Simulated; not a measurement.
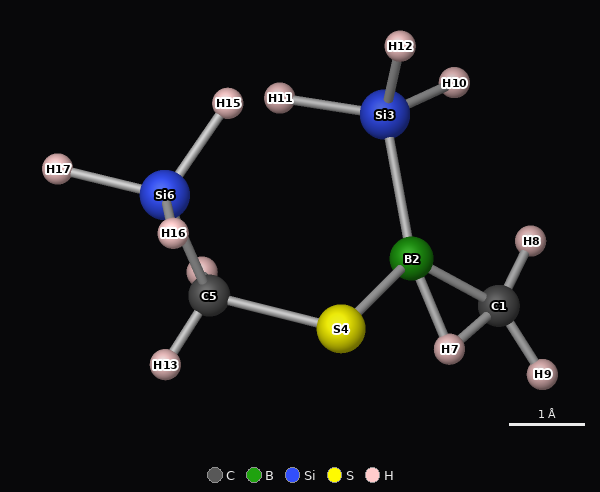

The structure as given in the input (ball-and-stick view, seen at a tilt; atoms are numbered from 1 in the order of the input).

C$_{2}$H$_{11}$BSSi$_{2}$: molecular dynamics (part 1 of 3)

System: C$_{2}$H$_{11}$BSSi$_{2}$.
Method: RKS PBE-D4/6-31G*.

It belongs to a series of runs on one base structure; here: dynamics from the highest image of the converged band. Figures and captions count atoms from 1; the log counts them from 0 in places.

Input file:
```yaml
crystal:
  periodic: [false, false, false]
  atoms:
    - { symbol: C, position_ang: [0.521612, -2.836358, 0.005103] }
    - { symbol: B, position_ang: [0.256639, -1.30552, 0.179382] }
    - { symbol: Si, position_ang: [1.908829, -0.169405, 0.055478] }
    - { symbol: S, position_ang: [-1.452997, -0.594292, 0.549328] }
    - { symbol: C, position_ang: [-1.542227, 0.85672, -0.60514] }
    - { symbol: Si, position_ang: [-1.197685, 2.468359, 0.347715] }
    - { symbol: H, position_ang: [-0.531396, -2.359181, 0.138644] }
    - { symbol: H, position_ang: [1.607465, -2.882161, 0.022914] }
    - { symbol: H, position_ang: [0.04882, -3.829422, -0.013983] }
    - { symbol: H, position_ang: [3.08787, -1.056761, -0.246547] }
    - { symbol: H, position_ang: [1.813848, 0.84889, -1.04992] }
    - { symbol: H, position_ang: [2.195959, 0.590988, 1.319334] }
    - { symbol: H, position_ang: [-2.560496, 0.859898, -1.028061] }
    - { symbol: H, position_ang: [-0.840895, 0.712974, -1.44138] }
    - { symbol: H, position_ang: [0.169958, 2.422314, 0.952976] }
    - { symbol: H, position_ang: [-2.216346, 2.624604, 1.435493] }
    - { symbol: H, position_ang: [-1.287758, 3.647854, -0.581136] }
basis:
  gaussian: { orbitals: "6-31G*" }
hamiltonian:
  xc: pbe
  dispersion: d4
md:
  timestep: 0.5
  n_steps: 200
  ensemble: nve
  temperature: 100.0
  initial_velocities: maxwell_boltzmann
  seed: 8752
```

Launched with:
```bash
dft run input.yaml --threads 2 --pin off --max-ram 3072MiB --backend cpu --events-out ev --progress --plain --runs-dir out
```

The program's output:
```
Engine: dft, x86_64-unknown-linux-gnu
Functional definition: PBE
  parameter kappa = 0.804
  parameter beta = 0.06672455060314922
  exchange = pbe_x(kappa = kappa, mu = beta*pi^2/3)
  correlation = pbe_c(beta = beta)
1589 factors; their error is unknown
mean field evaluation 1: about -29489.0827 eV, gradient 6.1e1 eV
mean field evaluation 2: about -29469.5051 eV, gradient 9.5e1 eV
mean field evaluation 4: about -29497.9477 eV, gradient 1.2e1 eV
mean field evaluation 8: about -29498.3294 eV, gradient 2.5e-1 eV
mean field evaluation 16: about -29498.2031 eV, gradient 1.8e-3 eV
mean field -29498.20310661 eV, -1084.0389695676 hartree, gradient 3.6e-5 eV, S^2 0.000000; 0 other end points of the search recorded, 0 dependent functions left out
the calculation of the forces begins
reference -29498.20315043 eV, -1084.0389711781 hartree; 36, 36 occupied and 88, 88 virtual orbitals, 1589 factors
md step     0: t =     0.00 fs  T =   100.0 K  F+E_penalty+E_count = -29498.67901992 eV  E_kin = 0.193890 eV  conserved = -29498.48512992 eV  (30 SCF iters)
these checks for a lower state are left out or cut short: starts, cluster_reference, orbital_swaps, neighbouring_geometries, increment
1589 factors; their error is unknown
mean field -29498.20016401 eV, -1084.0388614292 hartree, gradient 1.4e-5 eV, S^2 0.000000; 0 other end points of the search recorded, 0 dependent functions left out
the calculation of the forces begins
reference -29498.20020783 eV, -1084.0388630395 hartree; 36, 36 occupied and 88, 88 virtual orbitals, 1589 factors
md step     1: t =     0.50 fs  T =    98.6 K  F+E_penalty+E_count = -29498.67617693 eV  E_kin = 0.191086 eV  conserved = -29498.48509095 eV  (32 SCF iters)
[... from here on the SCF iterations and repeated set-up lines of each step are left out, up to the last step ...]
md step     2: t =     1.00 fs  T =    94.1 K  F+E_penalty+E_count = -29498.66745002 eV  E_kin = 0.182471 eV  conserved = -29498.48497892 eV  (32 SCF iters)
md step     3: t =     1.50 fs  T =    87.6 K  F+E_penalty+E_count = -29498.65460166 eV  E_kin = 0.169777 eV  conserved = -29498.48482461 eV  (32 SCF iters)
md step     4: t =     2.00 fs  T =    80.1 K  F+E_penalty+E_count = -29498.64006114 eV  E_kin = 0.155393 eV  conserved = -29498.48466785 eV  (32 SCF iters)
md step     5: t =     2.50 fs  T =    73.1 K  F+E_penalty+E_count = -29498.62629943 eV  E_kin = 0.141754 eV  conserved = -29498.48454574 eV  (33 SCF iters)
md step     6: t =     3.00 fs  T =    67.4 K  F+E_penalty+E_count = -29498.61524461 eV  E_kin = 0.130762 eV  conserved = -29498.48448276 eV  (33 SCF iters)
md step     7: t =     3.50 fs  T =    63.7 K  F+E_penalty+E_count = -29498.60789794 eV  E_kin = 0.123413 eV  conserved = -29498.48448472 eV  (32 SCF iters)
md step     8: t =     4.00 fs  T =    61.7 K  F+E_penalty+E_count = -29498.60424018 eV  E_kin = 0.119701 eV  conserved = -29498.48453912 eV  (32 SCF iters)
md step     9: t =     4.50 fs  T =    61.3 K  F+E_penalty+E_count = -29498.60342322 eV  E_kin = 0.118802 eV  conserved = -29498.48462110 eV  (32 SCF iters)
md step    10: t =     5.00 fs  T =    61.6 K  F+E_penalty+E_count = -29498.60416201 eV  E_kin = 0.119461 eV  conserved = -29498.48470072 eV  (32 SCF iters)
md step    11: t =     5.50 fs  T =    62.1 K  F+E_penalty+E_count = -29498.60520659 eV  E_kin = 0.120456 eV  conserved = -29498.48475085 eV  (32 SCF iters)
md step    12: t =     6.00 fs  T =    62.4 K  F+E_penalty+E_count = -29498.60577250 eV  E_kin = 0.121019 eV  conserved = -29498.48475308 eV  (32 SCF iters)
md step    13: t =     6.50 fs  T =    62.5 K  F+E_penalty+E_count = -29498.60583213 eV  E_kin = 0.121131 eV  conserved = -29498.48470099 eV  (33 SCF iters)
md step    14: t =     7.00 fs  T =    62.7 K  F+E_penalty+E_count = -29498.60620643 eV  E_kin = 0.121603 eV  conserved = -29498.48460305 eV  (32 SCF iters)
md step    15: t =     7.50 fs  T =    63.9 K  F+E_penalty+E_count = -29498.60843111 eV  E_kin = 0.123952 eV  conserved = -29498.48447956 eV  (32 SCF iters)
md step    16: t =     8.00 fs  T =    67.1 K  F+E_penalty+E_count = -29498.61443857 eV  E_kin = 0.130083 eV  conserved = -29498.48435595 eV  (32 SCF iters)
md step    17: t =     8.50 fs  T =    73.2 K  F+E_penalty+E_count = -29498.62616347 eV  E_kin = 0.141910 eV  conserved = -29498.48425318 eV  (31 SCF iters)
md step    18: t =     9.00 fs  T =    83.1 K  F+E_penalty+E_count = -29498.64522771 eV  E_kin = 0.161050 eV  conserved = -29498.48417748 eV  (30 SCF iters)
md step    19: t =     9.50 fs  T =    97.3 K  F+E_penalty+E_count = -29498.67285274 eV  E_kin = 0.188735 eV  conserved = -29498.48411746 eV  (31 SCF iters)
md step    20: t =    10.00 fs  T =   116.6 K  F+E_penalty+E_count = -29498.71004882 eV  E_kin = 0.225999 eV  conserved = -29498.48404951 eV  (31 SCF iters, 3 dispersion substeps)
md step    21: t =    10.50 fs  T =   141.3 K  F+E_penalty+E_count = -29498.75799650 eV  E_kin = 0.274046 eV  conserved = -29498.48395015 eV  (31 SCF iters, 3 dispersion substeps)
md step    22: t =    11.00 fs  T =   172.6 K  F+E_penalty+E_count = -29498.81842715 eV  E_kin = 0.334616 eV  conserved = -29498.48381119 eV  (31 SCF iters, 3 dispersion substeps)
md step    23: t =    11.50 fs  T =   211.5 K  F+E_penalty+E_count = -29498.89378051 eV  E_kin = 0.410131 eV  conserved = -29498.48364968 eV  (31 SCF iters, 3 dispersion substeps)
md step    24: t =    12.00 fs  T =   259.7 K  F+E_penalty+E_count = -29498.98698627 eV  E_kin = 0.503476 eV  conserved = -29498.48350987 eV  (31 SCF iters, 3 dispersion substeps)
md step    25: t =    12.50 fs  T =   318.4 K  F+E_penalty+E_count = -29499.10083883 eV  E_kin = 0.617382 eV  conserved = -29498.48345654 eV  (31 SCF iters, 3 dispersion substeps)
md step    26: t =    13.00 fs  T =   388.6 K  F+E_penalty+E_count = -29499.23706954 eV  E_kin = 0.753510 eV  conserved = -29498.48355998 eV  (31 SCF iters, 3 dispersion substeps)
md step    27: t =    13.50 fs  T =   470.1 K  F+E_penalty+E_count = -29499.39534207 eV  E_kin = 0.911467 eV  conserved = -29498.48387504 eV  (31 SCF iters, 3 dispersion substeps)
md step    28: t =    14.00 fs  T =   561.2 K  F+E_penalty+E_count = -29499.57248028 eV  E_kin = 1.088061 eV  conserved = -29498.48441928 eV  (31 SCF iters, 3 dispersion substeps)
md step    29: t =    14.50 fs  T =   658.6 K  F+E_penalty+E_count = -29499.76221942 eV  E_kin = 1.277054 eV  conserved = -29498.48516589 eV  (31 SCF iters, 3 dispersion substeps)
md step    30: t =    15.00 fs  T =   757.9 K  F+E_penalty+E_count = -29499.95560134 eV  E_kin = 1.469565 eV  conserved = -29498.48603599 eV  (31 SCF iters, 5 dispersion substeps)
md step    31: t =    15.50 fs  T =   853.7 K  F+E_penalty+E_count = -29500.14205902 eV  E_kin = 1.655146 eV  conserved = -29498.48691258 eV  (30 SCF iters, 5 dispersion substeps)
md step    32: t =    16.00 fs  T =   940.4 K  F+E_penalty+E_count = -29500.31098157 eV  E_kin = 1.823298 eV  conserved = -29498.48768380 eV  (30 SCF iters, 5 dispersion substeps)
md step    33: t =    16.50 fs  T =  1013.5 K  F+E_penalty+E_count = -29500.45328858 eV  E_kin = 1.965033 eV  conserved = -29498.48825545 eV  (30 SCF iters, 5 dispersion substeps)
md step    34: t =    17.00 fs  T =  1069.7 K  F+E_penalty+E_count = -29500.56268625 eV  E_kin = 2.074098 eV  conserved = -29498.48858783 eV  (30 SCF iters, 5 dispersion substeps)
md step    35: t =    17.50 fs  T =  1107.6 K  F+E_penalty+E_count = -29500.63618439 eV  E_kin = 2.147489 eV  conserved = -29498.48869578 eV  (30 SCF iters, 5 dispersion substeps)
md step    36: t =    18.00 fs  T =  1127.0 K  F+E_penalty+E_count = -29500.67382665 eV  E_kin = 2.185203 eV  conserved = -29498.48862396 eV  (30 SCF iters, 5 dispersion substeps)
md step    37: t =    18.50 fs  T =  1129.2 K  F+E_penalty+E_count = -29500.67786256 eV  E_kin = 2.189412 eV  conserved = -29498.48845057 eV  (30 SCF iters, 5 dispersion substeps)
md step    38: t =    19.00 fs  T =  1115.7 K  F+E_penalty+E_count = -29500.65152896 eV  E_kin = 2.163284 eV  conserved = -29498.48824522 eV  (31 SCF iters, 5 dispersion substeps)
md step    39: t =    19.50 fs  T =  1088.3 K  F+E_penalty+E_count = -29500.59809979 eV  E_kin = 2.110052 eV  conserved = -29498.48804802 eV  (30 SCF iters, 5 dispersion substeps)
md step    40: t =    20.00 fs  T =  1048.4 K  F+E_penalty+E_count = -29500.52052620 eV  E_kin = 2.032660 eV  conserved = -29498.48786670 eV  (30 SCF iters, 5 dispersion substeps)
md step    41: t =    20.50 fs  T =   997.4 K  F+E_penalty+E_count = -29500.42146370 eV  E_kin = 1.933785 eV  conserved = -29498.48767860 eV  (30 SCF iters, 5 dispersion substeps)
md step    42: t =    21.00 fs  T =   936.7 K  F+E_penalty+E_count = -29500.30360968 eV  E_kin = 1.816161 eV  conserved = -29498.48744891 eV  (30 SCF iters, 5 dispersion substeps)
md step    43: t =    21.50 fs  T =   868.1 K  F+E_penalty+E_count = -29500.17027769 eV  E_kin = 1.683145 eV  conserved = -29498.48713238 eV  (31 SCF iters, 5 dispersion substeps)
md step    44: t =    22.00 fs  T =   794.0 K  F+E_penalty+E_count = -29500.02613369 eV  E_kin = 1.539446 eV  conserved = -29498.48668765 eV  (31 SCF iters, 5 dispersion substeps)
md step    45: t =    22.50 fs  T =   717.8 K  F+E_penalty+E_count = -29499.87785737 eV  E_kin = 1.391756 eV  conserved = -29498.48610137 eV  (31 SCF iters, 5 dispersion substeps)
md step    46: t =    23.00 fs  T =   644.2 K  F+E_penalty+E_count = -29499.73442664 eV  E_kin = 1.249042 eV  conserved = -29498.48538440 eV  (31 SCF iters, 5 dispersion substeps)
md step    47: t =    23.50 fs  T =   578.9 K  F+E_penalty+E_count = -29499.60696892 eV  E_kin = 1.122388 eV  conserved = -29498.48458065 eV  (31 SCF iters, 5 dispersion substeps)
md step    48: t =    24.00 fs  T =   528.3 K  F+E_penalty+E_count = -29499.50805533 eV  E_kin = 1.024273 eV  conserved = -29498.48378186 eV  (30 SCF iters, 5 dispersion substeps)
md step    49: t =    24.50 fs  T =   498.8 K  F+E_penalty+E_count = -29499.45023376 eV  E_kin = 0.967104 eV  conserved = -29498.48312980 eV  (31 SCF iters, 5 dispersion substeps)
md step    50: t =    25.00 fs  T =   495.7 K  F+E_penalty+E_count = -29499.44385496 eV  E_kin = 0.961070 eV  conserved = -29498.48278494 eV  (31 SCF iters, 5 dispersion substeps)
md step    51: t =    25.50 fs  T =   521.9 K  F+E_penalty+E_count = -29499.49471455 eV  E_kin = 1.011842 eV  conserved = -29498.48287267 eV  (31 SCF iters, 5 dispersion substeps)
md step    52: t =    26.00 fs  T =   577.0 K  F+E_penalty+E_count = -29499.60212569 eV  E_kin = 1.118681 eV  conserved = -29498.48344464 eV  (31 SCF iters, 5 dispersion substeps)
md step    53: t =    26.50 fs  T =   656.8 K  F+E_penalty+E_count = -29499.75802426 eV  E_kin = 1.273537 eV  conserved = -29498.48448752 eV  (31 SCF iters, 5 dispersion substeps)
md step    54: t =    27.00 fs  T =   753.7 K  F+E_penalty+E_count = -29499.94739390 eV  E_kin = 1.461440 eV  conserved = -29498.48595390 eV  (31 SCF iters, 5 dispersion substeps)
md step    55: t =    27.50 fs  T =   857.0 K  F+E_penalty+E_count = -29500.14936378 eV  E_kin = 1.661575 eV  conserved = -29498.48778897 eV  (31 SCF iters, 5 dispersion substeps)
md step    56: t =    28.00 fs  T =   953.4 K  F+E_penalty+E_count = -29500.33841928 eV  E_kin = 1.848556 eV  conserved = -29498.48986361 eV  (31 SCF iters, 5 dispersion substeps)
md step    57: t =    28.50 fs  T =  1029.0 K  F+E_penalty+E_count = -29500.48685730 eV  E_kin = 1.995093 eV  conserved = -29498.49176459 eV  (31 SCF iters, 5 dispersion substeps)
md step    58: t =    29.00 fs  T =  1072.2 K  F+E_penalty+E_count = -29500.57148996 eV  E_kin = 2.078892 eV  conserved = -29498.49259776 eV  (31 SCF iters, 5 dispersion substeps)
md step    59: t =    29.50 fs  T =  1080.7 K  F+E_penalty+E_count = -29500.58670892 eV  E_kin = 2.095399 eV  conserved = -29498.49130960 eV  (30 SCF iters, 5 dispersion substeps)
md step    60: t =    30.00 fs  T =  1067.7 K  F+E_penalty+E_count = -29500.55808331 eV  E_kin = 2.070103 eV  conserved = -29498.48798038 eV  (31 SCF iters, 5 dispersion substeps)
md step    61: t =    30.50 fs  T =  1058.9 K  F+E_penalty+E_count = -29500.53809281 eV  E_kin = 2.053091 eV  conserved = -29498.48500170 eV  (31 SCF iters, 5 dispersion substeps)
md step    62: t =    31.00 fs  T =  1075.6 K  F+E_penalty+E_count = -29500.57069806 eV  E_kin = 2.085415 eV  conserved = -29498.48528305 eV  (31 SCF iters, 5 dispersion substeps)
md step    63: t =    31.50 fs  T =  1115.5 K  F+E_penalty+E_count = -29500.65150187 eV  E_kin = 2.162919 eV  conserved = -29498.48858285 eV  (31 SCF iters, 5 dispersion substeps)
md step    64: t =    32.00 fs  T =  1155.0 K  F+E_penalty+E_count = -29500.73128327 eV  E_kin = 2.239473 eV  conserved = -29498.49181056 eV  (31 SCF iters, 5 dispersion substeps)
md step    65: t =    32.50 fs  T =  1168.8 K  F+E_penalty+E_count = -29500.75894608 eV  E_kin = 2.266150 eV  conserved = -29498.49279605 eV  (31 SCF iters, 5 dispersion substeps)
md step    66: t =    33.00 fs  T =  1146.3 K  F+E_penalty+E_count = -29500.71425964 eV  E_kin = 2.222555 eV  conserved = -29498.49170494 eV  (31 SCF iters, 5 dispersion substeps)
md step    67: t =    33.50 fs  T =  1092.7 K  F+E_penalty+E_count = -29500.60835174 eV  E_kin = 2.118642 eV  conserved = -29498.48970947 eV  (31 SCF iters, 5 dispersion substeps)
md step    68: t =    34.00 fs  T =  1021.3 K  F+E_penalty+E_count = -29500.46790627 eV  E_kin = 1.980155 eV  conserved = -29498.48775112 eV  (31 SCF iters, 5 dispersion substeps)
md step    69: t =    34.50 fs  T =   946.3 K  F+E_penalty+E_count = -29500.32098540 eV  E_kin = 1.834722 eV  conserved = -29498.48626342 eV  (31 SCF iters, 5 dispersion substeps)
md step    70: t =    35.00 fs  T =   879.0 K  F+E_penalty+E_count = -29500.18973153 eV  E_kin = 1.704384 eV  conserved = -29498.48534761 eV  (31 SCF iters, 5 dispersion substeps)
md step    71: t =    35.50 fs  T =   826.8 K  F+E_penalty+E_count = -29500.08810122 eV  E_kin = 1.603137 eV  conserved = -29498.48496380 eV  (31 SCF iters, 5 dispersion substeps)
md step    72: t =    36.00 fs  T =   792.7 K  F+E_penalty+E_count = -29500.02201563 eV  E_kin = 1.536982 eV  conserved = -29498.48503325 eV  (31 SCF iters, 5 dispersion substeps)
md step    73: t =    36.50 fs  T =   776.2 K  F+E_penalty+E_count = -29499.99041416 eV  E_kin = 1.504935 eV  conserved = -29498.48547951 eV  (30 SCF iters, 5 dispersion substeps)
md step    74: t =    37.00 fs  T =   773.8 K  F+E_penalty+E_count = -29499.98649457 eV  E_kin = 1.500263 eV  conserved = -29498.48623172 eV  (30 SCF iters, 5 dispersion substeps)
md step    75: t =    37.50 fs  T =   779.7 K  F+E_penalty+E_count = -29499.99890064 eV  E_kin = 1.511708 eV  conserved = -29498.48719251 eV  (30 SCF iters, 5 dispersion substeps)
md step    76: t =    38.00 fs  T =   786.6 K  F+E_penalty+E_count = -29500.01329471 eV  E_kin = 1.525127 eV  conserved = -29498.48816791 eV  (30 SCF iters, 5 dispersion substeps)
md step    77: t =    38.50 fs  T =   787.4 K  F+E_penalty+E_count = -29500.01546222 eV  E_kin = 1.526647 eV  conserved = -29498.48881531 eV  (30 SCF iters, 5 dispersion substeps)
md step    78: t =    39.00 fs  T =   777.7 K  F+E_penalty+E_count = -29499.99667658 eV  E_kin = 1.507922 eV  conserved = -29498.48875441 eV  (31 SCF iters, 5 dispersion substeps)
md step    79: t =    39.50 fs  T =   758.9 K  F+E_penalty+E_count = -29499.95939444 eV  E_kin = 1.471441 eV  conserved = -29498.48795327 eV  (30 SCF iters, 5 dispersion substeps)
md step    80: t =    40.00 fs  T =   737.8 K  F+E_penalty+E_count = -29499.91757815 eV  E_kin = 1.430496 eV  conserved = -29498.48708170 eV  (30 SCF iters, 5 dispersion substeps)
md step    81: t =    40.50 fs  T =   722.3 K  F+E_penalty+E_count = -29499.88728481 eV  E_kin = 1.400373 eV  conserved = -29498.48691143 eV  (31 SCF iters, 5 dispersion substeps)
md step    82: t =    41.00 fs  T =   716.8 K  F+E_penalty+E_count = -29499.87650724 eV  E_kin = 1.389756 eV  conserved = -29498.48675097 eV  (31 SCF iters, 5 dispersion substeps)
md step    83: t =    41.50 fs  T =   727.1 K  F+E_penalty+E_count = -29499.89439643 eV  E_kin = 1.409787 eV  conserved = -29498.48460942 eV  (31 SCF iters, 5 dispersion substeps)
md step    84: t =    42.00 fs  T =   770.3 K  F+E_penalty+E_count = -29499.97459295 eV  E_kin = 1.493452 eV  conserved = -29498.48114140 eV  (31 SCF iters, 5 dispersion substeps)
md step    85: t =    42.50 fs  T =   866.7 K  F+E_penalty+E_count = -29500.16192602 eV  E_kin = 1.680532 eV  conserved = -29498.48139391 eV  (31 SCF iters, 5 dispersion substeps)
md step    86: t =    43.00 fs  T =  1010.6 K  F+E_penalty+E_count = -29500.44721167 eV  E_kin = 1.959548 eV  conserved = -29498.48766362 eV  (31 SCF iters, 5 dispersion substeps)
md step    87: t =    43.50 fs  T =  1158.4 K  F+E_penalty+E_count = -29500.74080858 eV  E_kin = 2.245948 eV  conserved = -29498.49486019 eV  (31 SCF iters, 5 dispersion substeps)
md step    88: t =    44.00 fs  T =  1259.1 K  F+E_penalty+E_count = -29500.93900545 eV  E_kin = 2.441275 eV  conserved = -29498.49773069 eV  (31 SCF iters, 5 dispersion substeps)
md step    89: t =    44.50 fs  T =  1289.0 K  F+E_penalty+E_count = -29500.99547897 eV  E_kin = 2.499278 eV  conserved = -29498.49620134 eV  (31 SCF iters, 5 dispersion substeps)
md step    90: t =    45.00 fs  T =  1255.3 K  F+E_penalty+E_count = -29500.92665600 eV  E_kin = 2.433875 eV  conserved = -29498.49278070 eV  (31 SCF iters, 5 dispersion substeps)
md step    91: t =    45.50 fs  T =  1180.8 K  F+E_penalty+E_count = -29500.77889878 eV  E_kin = 2.289462 eV  conserved = -29498.48943657 eV  (31 SCF iters, 5 dispersion substeps)
md step    92: t =    46.00 fs  T =  1089.9 K  F+E_penalty+E_count = -29500.60014357 eV  E_kin = 2.113184 eV  conserved = -29498.48695970 eV  (31 SCF iters, 5 dispersion substeps)
md step    93: t =    46.50 fs  T =  1001.1 K  F+E_penalty+E_count = -29500.42645796 eV  E_kin = 1.941063 eV  conserved = -29498.48539452 eV  (31 SCF iters, 5 dispersion substeps)
md step    94: t =    47.00 fs  T =   925.7 K  F+E_penalty+E_count = -29500.27944874 eV  E_kin = 1.794922 eV  conserved = -29498.48452695 eV  (31 SCF iters, 5 dispersion substeps)
md step    95: t =    47.50 fs  T =   870.0 K  F+E_penalty+E_count = -29500.17105472 eV  E_kin = 1.686848 eV  conserved = -29498.48420655 eV  (31 SCF iters, 5 dispersion substeps)
md step    96: t =    48.00 fs  T =   836.0 K  F+E_penalty+E_count = -29500.10508318 eV  E_kin = 1.620843 eV  conserved = -29498.48424009 eV  (31 SCF iters, 5 dispersion substeps)
md step    97: t =    48.50 fs  T =   823.0 K  F+E_penalty+E_count = -29500.08021687 eV  E_kin = 1.595658 eV  conserved = -29498.48455881 eV  (31 SCF iters, 5 dispersion substeps)
md step    98: t =    49.00 fs  T =   828.4 K  F+E_penalty+E_count = -29500.09137776 eV  E_kin = 1.606254 eV  conserved = -29498.48512375 eV  (31 SCF iters, 5 dispersion substeps)
md step    99: t =    49.50 fs  T =   847.8 K  F+E_penalty+E_count = -29500.12967942 eV  E_kin = 1.643810 eV  conserved = -29498.48586974 eV  (30 SCF iters, 5 dispersion substeps)
md step   100: t =    50.00 fs  T =   875.1 K  F+E_penalty+E_count = -29500.18334887 eV  E_kin = 1.696671 eV  conserved = -29498.48667766 eV  (31 SCF iters, 5 dispersion substeps)
md step   101: t =    50.50 fs  T =   903.8 K  F+E_penalty+E_count = -29500.23972944 eV  E_kin = 1.752387 eV  conserved = -29498.48734249 eV  (31 SCF iters, 5 dispersion substeps)
md step   102: t =    51.00 fs  T =   929.1 K  F+E_penalty+E_count = -29500.28910891 eV  E_kin = 1.801493 eV  conserved = -29498.48761555 eV  (31 SCF iters, 5 dispersion substeps)
```

Time and hardware: the PBE-D4/6-31G* dynamics run behind this (17 atoms in its input) took 5 min on 2 threads of AMD EPYC 9R45 (Zen 5), with a peak memory of 0.2 GiB. The host was shared, so the time is rough. The program was a development build.
